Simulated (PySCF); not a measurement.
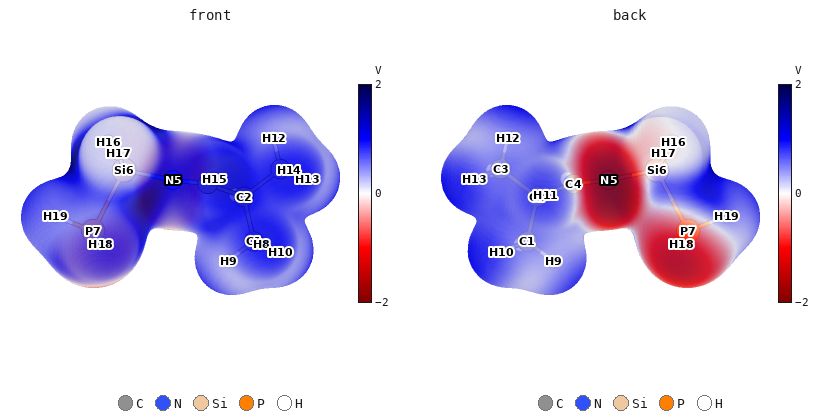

C4H12NPSi (SMILES CC(C)/C=N/[SiH2]P). The molecular electrostatic potential painted on the density surface at 0.004 e/bohr³, seen from the front and from behind; the colour scale runs from red (negative) to blue (positive).

Geometry: GFN2-xTB.

All numbers below come from PBE0/pcSseg-1, SCF density, gas phase, non-relativistic (PySCF).

```xyz
19

C    -1.6000    1.1642   -1.1387
C    -1.3711   -0.2558   -0.6101
C    -2.6093   -0.7663    0.1240
C    -0.1931   -0.2237    0.3134
N     0.9231   -0.6802   -0.0217
Si    2.5018   -0.7517    0.6247
P     3.6274    0.7024   -0.6669
H    -1.7936    1.8510   -0.3169
H    -0.7237    1.5090   -1.6820
H    -2.4555    1.1790   -1.8099
H    -1.1333   -0.9148   -1.4494
H    -2.4490   -1.7785    0.4872
H    -3.4667   -0.7706   -0.5447
H    -2.8383   -0.1255    0.9732
H    -0.3845    0.2495    1.2859
H     2.9468   -2.1080    0.3139
H     2.7055   -0.4658    2.0560
H     3.4506    1.7909    0.1707
H     4.8534    0.4040   -0.1010
```

### Where is the surface potential most negative and most positive?

The most negative region (about −1.8 V, or −42 kcal/mol for a unit charge) lies over N5, the most positive (about +1.7 V, or +39 kcal/mol for a unit charge) over Si6. N5 is a likely acceptor of a hydrogen bond.

The PBE0/pcSseg-1 NMR shielding run behind this (19 atoms in its input) took 39 s (wall time) on one thread of Arm Neoverse V1, with a peak memory of 0.85 GiB. The host was shared, so the time is rough.
